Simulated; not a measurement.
# V/MgO/Au: conductance against the thickness of the layer, part 2 of 7

Wanted: T(E), the conductance and its decay constant for V/MgO/Au. The lower electrode is V bcc(001), the upper one Au fcc(001); the barrier is MgO rock salt(001) (non-polar). In the first transport cell, after relaxation, the nearest pair of electrode and barrier is V–O at 2.01 Å, along the normal, at the lower face and Au–Mg at 3.04 Å, along the normal, at the upper one. All share a net of side 3.005 Å, which strains the lower electrode by +0.8 %, the upper one by +2.2 % and the barrier by +0.0 %, against typed lattice constants near PBE's. The first steps treat the bulk electrodes alone.

PBE DFT, plane waves, PAW files (the session's first sound run).

So far: Set-up; Layer spacing of the electrode, electrode V bcc(001), k-mesh 12×12×11.

**3. The strained electrode, electrode Au fcc(001), k-mesh 12×12×8**

System of this step: Au. It takes space group I4/mmm (No. 139, tetragonal). Conventional cell: a = 3.005 Å, b = 3.005 Å, c = 4.097 Å, α = 90.00°, β = 90.00°, γ = 90.00°. Nearest to Au lie 12 Au at 2.95 to 3.00 Å.

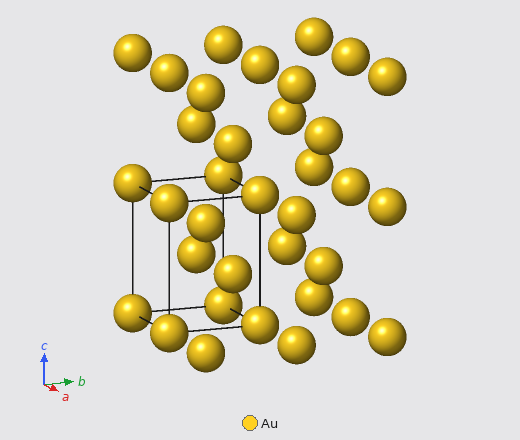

The cell of this step (gold yellow). 2×2×2 cells are drawn. Some periodic images of atoms are drawn too.

The electrode is held to the junction's net and relaxed along the normal; its spacing is used for the ideal lead layers.

File input.yaml:

```yaml
crystal:
  lattice:
    - [3.005, 0.0, 0.0]
    - [0.0, 3.005, 0.0]
    - [0.0, 0.0, 4.0972017715]
  atoms:
    - { symbol: Au, position: [0.0, 0.0, 0.0] }
    - { symbol: Au, position: [0.5, 0.5, 0.5] }
kpoints:
  mp_grid: { grid: [12, 12, 8] }
scf:
  occupations: { method: fermi_dirac, width: 0.1 }
  max_iter: 150
hamiltonian:
  xc: pbe
relax:
  f_tol: 0.01
  max_steps: 40
  cell: { fix: [a, b, angles] }
```

Command:

```console
> dft run input.yaml --threads 4 --pin off --max-ram 12288MiB --backend cpu --events-out ev --progress --plain --runs-dir out
```

Numbers of over 12 decimals in the logs are rounded to 6 here.

What it wrote:

```text
[...]
Crystal: 2 atoms, lattice volume = 36.998 Å³
Basis set: ecut = 420 eV, 709 PW (Γ), exchange–correlation on 48×48×60 points (8 copies of the dense FFT grid, shifted against one another)
Bands: 23, of which v1, the nominal top of the filled ones, is band 19 counted from 1 (18 counted from 0)
Symmetry: 32 space group operations
[...]
k-points: 140 of 1152
[...]
SCF iter   1: F=—  HF=-26298.651205 eV  |F-HF|=—  |Δ(HF+E_count)|=         —  Δρ=1.51e-3  dr2=1.46e-4  ethr=1.77e-3  ⟨swp⟩=4.7  Hψ=11919  notcnv=0
[...]
SCF iter   6: F=-26298.652631 eV  HF=-26298.652631 eV  |F-HF|=2.22e-10  |Δ(HF+E_count)|=   4.21e-9  Δρ=8.88e-7  dr2=1.09e-10  ethr=2.26e-11  ⟨swp⟩=2.0  Hψ=9626  notcnv=0
SCF 1 converged in 6 iterations: F = -26298.652631 eV  dr2 = 1.09e-10
[...]
relax step   1: F+E_penalty+E_count = -26298.65263128 eV  Δ(F+E_penalty+E_count) = +0.000e0 eV  max|allowed force component| = 8.342e-29 eV/Å  Δτ_max = 0.0000 Å  P = -3.672 GPa  Ω = 36.998 Å³  fix = [a, b, alpha, beta, gamma]  reactions: a -3.623, b -3.623 GPa  (6 SCF iters, dr2 threshold 1.00e-7 eV, accepted)
Crystal: 2 atoms, lattice volume = 35.606 Å³
Basis set: ecut = 420 eV, 669 PW (Γ), exchange–correlation on 48×48×60 points (8 copies of the dense FFT grid, shifted against one another)
[...]
SCF iter   5: F=-26298.661306 eV  HF=-26298.661306 eV  |F-HF|=2.61e-8  |Δ(HF+E_count)|=   5.39e-7  Δρ=1.70e-5  dr2=9.99e-8  ethr=5.26e-10  ⟨swp⟩=4.0  Hψ=10744  notcnv=0
SCF 2 converged in 5 iterations: F = -26298.661306 eV  dr2 = 9.99e-8
relax step   2: F+E_penalty+E_count = -26298.66130574 eV  Δ(F+E_penalty+E_count) = -8.674e-3 eV  max|allowed force component| = 1.335e-28 eV/Å  Δτ_max = 0.0000 Å  P = +1.473 GPa  Ω = 35.606 Å³  energy of the carried Pulay correction = +4.483e-4 eV  fix = [a, b, alpha, beta, gamma]  reactions: a +1.137, b +1.137 GPa  (5 SCF iters, dr2 threshold 2.00e-7 eV, accepted)
Crystal: 2 atoms, lattice volume = 36.111 Å³
Basis set: ecut = 420 eV, 693 PW (Γ), exchange–correlation on 48×48×60 points (8 copies of the dense FFT grid, shifted against one another)
[...]
SCF iter   4: F=-26298.664181 eV  HF=-26298.664181 eV  |F-HF|=6.46e-8  |Δ(HF+E_count)|=   8.59e-7  Δρ=2.57e-5  dr2=1.24e-7  ethr=5.26e-10  ⟨swp⟩=3.0  Hψ=13449  notcnv=0
SCF 3 converged in 4 iterations: F = -26298.664181 eV  dr2 = 1.24e-7
relax step   3: F+E_penalty+E_count = -26298.66418108 eV  Δ(F+E_penalty+E_count) = -2.875e-3 eV  max|allowed force component| = 2.800e-29 eV/Å  Δτ_max = 0.0000 Å  P = -0.565 GPa  Ω = 36.111 Å³  energy of the carried Pulay correction = +2.837e-4 eV  fix = [a, b, alpha, beta, gamma]  reactions: a -0.754, b -0.754 GPa  (4 SCF iters, dr2 threshold 2.00e-7 eV, accepted)
[...]
relax step   4: F+E_penalty+E_count = -26298.66421862 eV  Δ(F+E_penalty+E_count) = -3.754e-5 eV  max|allowed force component| = 2.682e-29 eV/Å  Δτ_max = 0.0000 Å  P = -0.407 GPa  Ω = 36.070 Å³  energy of the carried Pulay correction = +2.970e-4 eV  fix = [a, b, alpha, beta, gamma]  reactions: a -0.608, b -0.608 GPa  (3 SCF iters, dr2 threshold 8.62e-8 eV, accepted)
Basis set: ecut = 420 eV, 693 PW (Γ), exchange–correlation on 48×48×54 points (8 copies of the dense FFT grid, shifted against one another)
[...]
SCF iter   5: F=-26298.663899 eV  HF=-26298.663899 eV  |F-HF|=1.46e-11  |Δ(HF+E_count)|=  3.27e-11  Δρ=9.22e-8  dr2=2.60e-12  ethr=1.00e-12  ⟨swp⟩=5.0  Hψ=13288  notcnv=0
SCF 5 converged in 5 iterations: F = -26298.663899 eV  dr2 = 2.60e-12
relax step   5: F+E_penalty+E_count = -26298.66389859 eV  Δ(F+E_penalty+E_count) = +3.200e-4 eV  max|allowed force component| = 3.471e-29 eV/Å  Δτ_max = 0.0000 Å  P = -0.403 GPa  Ω = 36.070 Å³  fix = [a, b, alpha, beta, gamma]  reactions: a -0.605, b -0.605 GPa  stress off target by 6.67e-4 GPa on what of the cell is left free  SCF on the basis re-selected at this cell (its energy is not comparable with the rows above)  (5 SCF iters)
basis re-selected at this cell: Δ(F+E_penalty+E_count) = +3.200e-4 eV, ΔP = +0.004 GPa vs the last step (what re-selecting the basis moved, of the pressure what is left beyond the Pulay correction that the steps carried, after the strain that the cell walked since its last selection, with what the two solves' SCF thresholds leave and, on support functions, any second-order correction that the steps lacked; it is no measure of the basis error at this ecutwfc). The dense FFT grid was sized anew with the basis: this SCF ran on 24×24×27 points, the steps before it on 24×24×30, so part of this shift can come from that change (see relax.cell in the input reference). [rest of the remark cut]
SCF converged after 5 iterations
Free energy (F): -26298.663899 eV
[...]
Internal energy: -26298.648380 eV  (E = F + TS)
E sigma→0 (E₀):  -26298.656139 eV
Entropy (-TS):   -0.015519 eV (-7.759 meV/atom)
Fermi energy:    19.119867 eV
[...]
--- Stress (GPa, compression-positive) ---
       -0.604556       0.000000      -0.000000
        0.000000      -0.604556       0.000000
       -0.000000       0.000000       0.000667
  P = ⅓ Tr σ = -0.4028 GPa (-4.028 kbar)
--- Relaxed structure (4 steps of the walk, 4 accepted, 1 SCFs on fresh bases) ---
[...]
cell:  # Å, volume = 36.0702 Å³
    - [3.005, 0, 0]
    - [0, 3.005, 0]
    - [0, 0, 3.994472]
  atoms:
    - { symbol: Au, position: [0.0, 0.0, 0.0] }
    - { symbol: Au, position: [0.500000, 0.500000, 0.500000] }
```

The job ended after 5.1 s (4 threads of Arm Neoverse V2, shared host; peak memory 0.41 GiB).

Step by step:

```
step  energy less that of the first step (eV)  largest force component (eV/Å)  pressure (GPa)  volume (Å³)
   1                                   0.0000                          0.0000           -3.67        37.00
   2                                  -0.0087                          0.0000            1.47        35.61
   3                                  -0.0115                          0.0000           -0.56        36.11
   4                                  -0.0116                          0.0000           -0.41        36.07
  5*                                  -0.0113                          0.0000           -0.40        36.07
```

Relaxation steps marked * repeat the geometry before them on a plane-wave basis chosen anew for their cell, so energy and pressure can jump there.

Forces are held to the 32 operations that the run works with; a distortion that breaks them can't arise in this run.

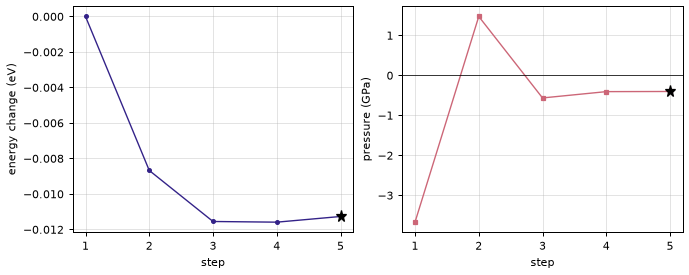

Energy and pressure along the relaxation. Stars mark steps on a basis chosen anew.

```
conventional cell, symmetrised  before  after  change
                         a (Å)   3.005  3.005  +0.0 %
                         b (Å)   3.005  3.005  +0.0 %
                         c (Å)   4.097  3.994  -2.5 %
              volume (Å³/atom)   18.50  18.04  -2.5 %
```

Final coordinates:

```xyz
2
Lattice="3.0050 0.0000 0.0000 0.0000 3.0050 0.0000 0.0000 0.0000 3.9945" Properties=species:S:1:pos:R:3 pbc="T T T"
Au    0.0000    0.0000    0.0000
Au    1.5025    1.5025    1.9972
```

This step gave:

```yaml
free_energy: -26298.6639 eV
fermi_energy: 19.12 eV
pressure: -0.4028 GPa
```

(Part 2 of 7 ends here.)

[Logs are printed without paths, hosts, clocks, repeated set-up lines and the standing remarks that a program may print on its own settings, such as how far it seeks lower states.]

[Hosts, paths, dates, database ids (printed as entryN), source tags and the programs' standing remarks are cut or masked in the printed files.]
